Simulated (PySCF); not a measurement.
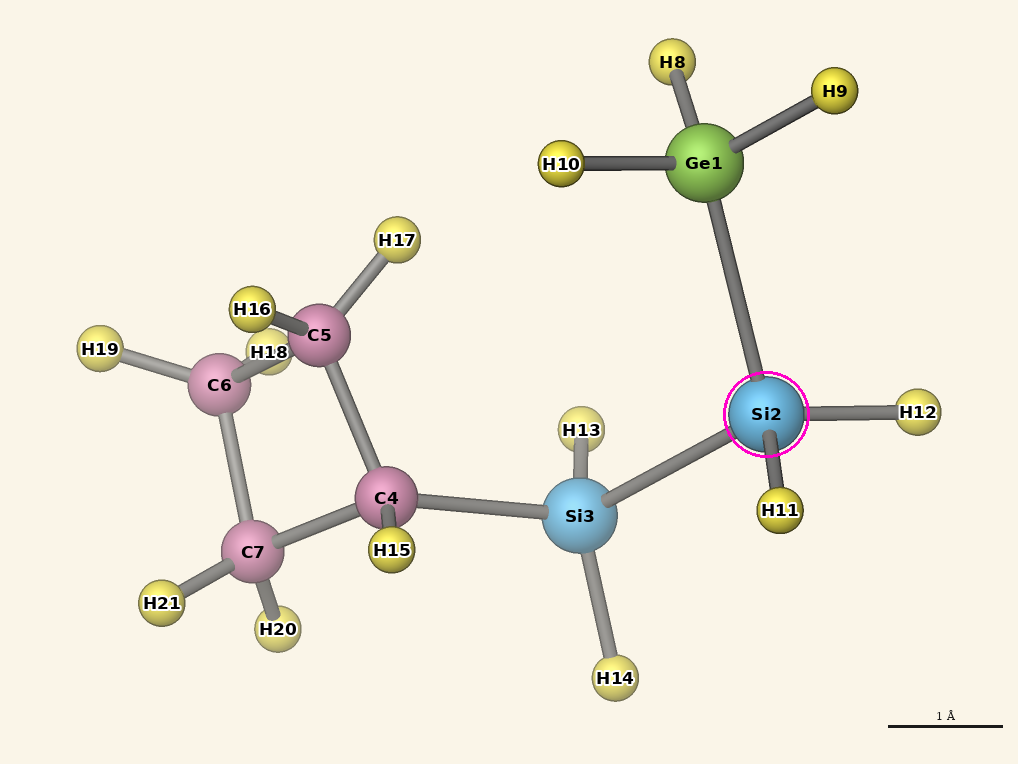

Orthographic view. Atoms fade into the background with distance from the viewer. The computed structure is the end point of a PBE0-D3(BJ)/def2-SVP optimisation. No frequency run is at hand to confirm it as a minimum.

### Which atoms are bonded to the circled atom?

The circled atom is Si2; it is bonded to Ge1, Si3, H11, H12.

### What is the shortest path along bonds from the circled atom to H15?

Si2–Si3–C4–H15, 3 bonds; through space the two are 3.54 Å apart.

### Of Si2 and H11, which is nearer the viewer?

H11; the bond to Si2 points away from the viewer, so it looks shorter than its 1.50 Å.

The PBE0-D3(BJ)/def2-SVP geometry optimisation behind this (21 atoms in its input) needed 7.1 min (wall time) on one thread of Arm Neoverse N1, with a peak memory of 0.99 GiB. The host was shared with other jobs, which can slow a run.
